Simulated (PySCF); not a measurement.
**Run report: TiOF₂, geometry relaxation**

TiOF₂, computed with RKS PBE0-D4/def2-TZVP, density fitting (PySCF 2.14.0).

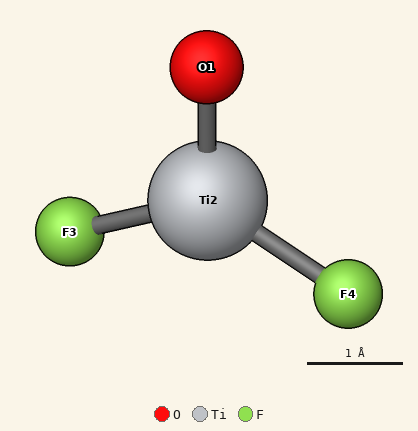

**Figure 1.** The input geometry (ball-and-stick view, seen at a tilt; atoms are numbered from 1 in the order of the input). Sticks mark near contacts.

### The input
```python
import json, numpy as np
from pyscf import gto, scf, dft, mp, cc
EV, BOHR = 27.211386245988, 0.529177210903
mol = gto.M(atom="""
O -0.340900 1.181280 1.203594
Ti -0.156471 0.171167 -0.032406
F 1.535681 -0.165265 -0.494312
F -1.664539 -0.502631 -0.714185
""", basis="def2-tzvp", charge=0, spin=0, max_memory=4335, verbose=0)
def mean_field(mol, dm=None):
    mf = dft.RKS(mol, xc="pbe0").density_fit()
    mf.conv_tol = 1e-9; mf.grids.level = 4
    mf.kernel(dm0=dm)
    if not mf.converged: mf = mf.newton().run(mf.mo_coeff, mf.mo_occ)
    assert mf.converged
    return mf
def d4(mol):
    from pyscf.dispersion.dftd4 import DFTD4Dispersion
    real = gto.M(atom=[(mol.atom_pure_symbol(i), mol.atom_coord(i)) for i in range(4)], unit='B', charge=mol.charge, spin=None, basis='def2-svp', verbose=0)
    r = DFTD4Dispersion(real, xc="pbe0", atm=True).get_dispersion(grad=True); return r["energy"], r["gradient"]
def energy_and_gradient(mol, dm=None):
    mf = mean_field(mol, dm); e, g = d4(mol)
    return mf, (mf.e_tot + e) * EV, (mf.nuc_grad_method().kernel()[:4] + g) * EV / BOHR
out = {}
# rational-function steps on a BFGS-updated Hessian; the first Hessian (eV/A^2) comes from GFN2-xTB
H = np.load("h0.npy"); x = mol.atom_coords(unit="A").ravel(); dm = old = None; trust = 0.2; steps = []
for it in range(90):
    mol.set_geom_(x.reshape(-1, 3), unit="A"); mf, e, g = energy_and_gradient(mol, dm); g = g.ravel(); dm = mf.make_rdm1()
    print(f"relax step {it + 1}: E = {e:.6f} eV, largest force component {abs(g).max():.4f} eV/A", flush=True); steps.append([e, x.reshape(-1, 3).tolist(), (-g).reshape(-1, 3).tolist()])
    if abs(g).max() < 0.008: out['converged'] = True; break
    if old is not None:
        s, z = x - old[0], g - old[1]
        if s @ z > 1e-8: H = H + np.outer(z, z) / (s @ z) - np.outer(H @ s, H @ s) / (s @ H @ s)
        trust = max(0.03, trust / 2) if e > old[2] + 1e-4 else min(0.35, trust * 1.3)
    w, V = np.linalg.eigh(H); w = np.maximum(abs(w), 0.08); f = V.T @ g; M = np.diag(np.append(w, 0.0)); M[-1, :-1] = M[:-1, -1] = f
    dx = V @ (-f / (w - np.linalg.eigvalsh(M)[0])); big = np.linalg.norm(dx.reshape(-1, 3), axis=1).max(); dx *= min(1, trust / big)
    old = (x, g, e); x = x + dx
out.update(energy=e, forces=steps[-1][2], positions=steps[-1][1], steps=steps)
out['s2'] = mf.spin_square()[0]; out['nelec'] = mol.nelec
print(f"Total energy {out['energy']:.6f} eV, <S^2> {out['s2']:.4f}")
json.dump(out, open("out.json", "w"), default=float)
```

Run on 2 threads of AMD EPYC, 23 GiB of memory available, shared host.

Run as:
```bash
OMP_NUM_THREADS=2 python run.py
```

### Output
```
relax step 1: E = -30591.268757 eV, largest force component 0.6890 eV/A
relax step 2: E = -30591.273147 eV, largest force component 0.4399 eV/A
relax step 3: E = -30591.275669 eV, largest force component 0.0357 eV/A
relax step 4: E = -30591.275652 eV, largest force component 0.0488 eV/A
relax step 5: E = -30591.275749 eV, largest force component 0.0161 eV/A
relax step 6: E = -30591.275767 eV, largest force component 0.0138 eV/A
relax step 7: E = -30591.275783 eV, largest force component 0.0054 eV/A
```

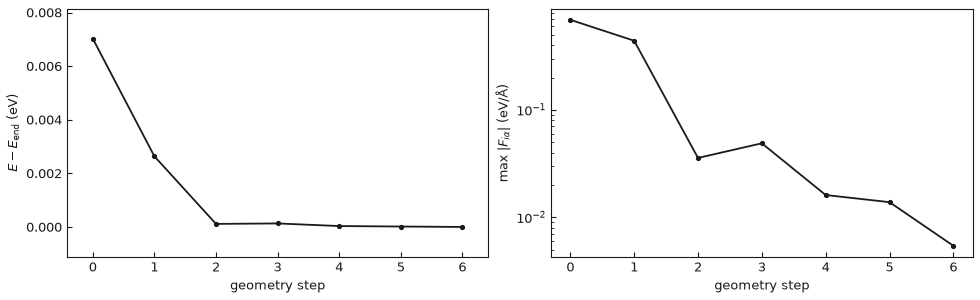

**Figure 2.** Progress of the relaxation, step by step (the first geometry is step 0 here and step 1 in the log).

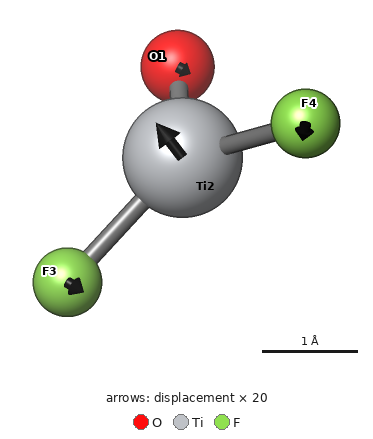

**Figure 3.** The starting structure with the displacements as black arrows, magnified 20 times (ball-and-stick view, seen at a tilt). The two geometries are laid on each other by the best rigid fit. Ti2 moves most after the best rigid fit: 0.023 Å. Largest moves by element: Ti 0.023 Å, F 0.011 Å, O 0.008 Å. Among the contacts that change: O1–Ti2 1.607 → 1.592 Å. The energy falls by 0.007 eV in 6 geometry steps. Largest force component: 0.69 eV/Å at the start, 0.0054 eV/Å at the end. (Atoms are counted from 1 in the order of the input.)

```
Total energy -30591.275783 eV, <S^2> 0.0000
```

### Trajectory as extended XYZ (Å, eV, eV/Å), 7 frames, from step=1 to step=7
```
4
Properties=species:S:1:pos:R:3:forces:R:3 step=1 energy=-30591.26876
O    -0.3409    1.1813    1.2036    0.0713  -0.4987  -0.6107
Ti   -0.1565    0.1712   -0.0324   -0.0855   0.5656   0.6890
F     1.5357   -0.1653   -0.4943    0.0114  -0.0416  -0.0436
F    -1.6645   -0.5026   -0.7142    0.0022  -0.0283  -0.0320
4
Properties=species:S:1:pos:R:3:forces:R:3 step=2 energy=-30591.27315
O    -0.3508    1.1817    1.1977   -0.0529   0.2986   0.3618
Ti   -0.1582    0.1786   -0.0123    0.0439  -0.3666  -0.4399
F     1.5305   -0.1953   -0.4770   -0.0265   0.0271   0.0392
F    -1.6537   -0.5096   -0.7191    0.0350   0.0365   0.0425
4
Properties=species:S:1:pos:R:3:forces:R:3 step=3 energy=-30591.27567
O    -0.3683    1.1941    1.1846    0.0064  -0.0179  -0.0205
Ti   -0.1586    0.1626   -0.0105    0.0028   0.0333   0.0357
F     1.5374   -0.2090   -0.4384    0.0129  -0.0050  -0.0002
F    -1.6477   -0.5273   -0.7186   -0.0228  -0.0149  -0.0133
4
Properties=species:S:1:pos:R:3:forces:R:3 step=4 energy=-30591.27565
O    -0.3799    1.1903    1.1807    0.0078  -0.0367  -0.0414
Ti   -0.1609    0.1535   -0.0084    0.0049   0.0086   0.0115
F     1.5405   -0.2329   -0.4100   -0.0488   0.0105   0.0129
F    -1.6456   -0.5445   -0.7243    0.0356   0.0144   0.0171
4
Properties=species:S:1:pos:R:3:forces:R:3 step=5 energy=-30591.27575
O    -0.3831    1.1775    1.1831   -0.0044   0.0061   0.0082
Ti   -0.1626    0.1459   -0.0088   -0.0068  -0.0128  -0.0161
F     1.5381   -0.2404   -0.4055   -0.0009  -0.0009   0.0007
F    -1.6444   -0.5591   -0.7217    0.0119   0.0049   0.0066
4
Properties=species:S:1:pos:R:3:forces:R:3 step=6 energy=-30591.27577
O    -0.3917    1.1714    1.1771   -0.0034   0.0028   0.0051
Ti   -0.1630    0.1398   -0.0134    0.0138  -0.0008  -0.0040
F     1.5403   -0.2483   -0.3974   -0.0027   0.0000   0.0004
F    -1.6389   -0.5753   -0.7261   -0.0066  -0.0038  -0.0031
4
Properties=species:S:1:pos:R:3:forces:R:3 step=7 energy=-30591.27578
O    -0.3992    1.1610    1.1740    0.0019  -0.0035  -0.0013
Ti   -0.1603    0.1372   -0.0215   -0.0041   0.0051   0.0027
F     1.5457   -0.2484   -0.3945    0.0054  -0.0005  -0.0005
F    -1.6302   -0.5894   -0.7352   -0.0013  -0.0024  -0.0031
```

### Summary

```csv
quantity,value
outcome,converged
total energy,−30591.2758 eV
largest force (length of the vector) at the end,0.007 eV/Å
wall time,40 s (CPU time 74 s)
peak memory,1.3 GiB
```
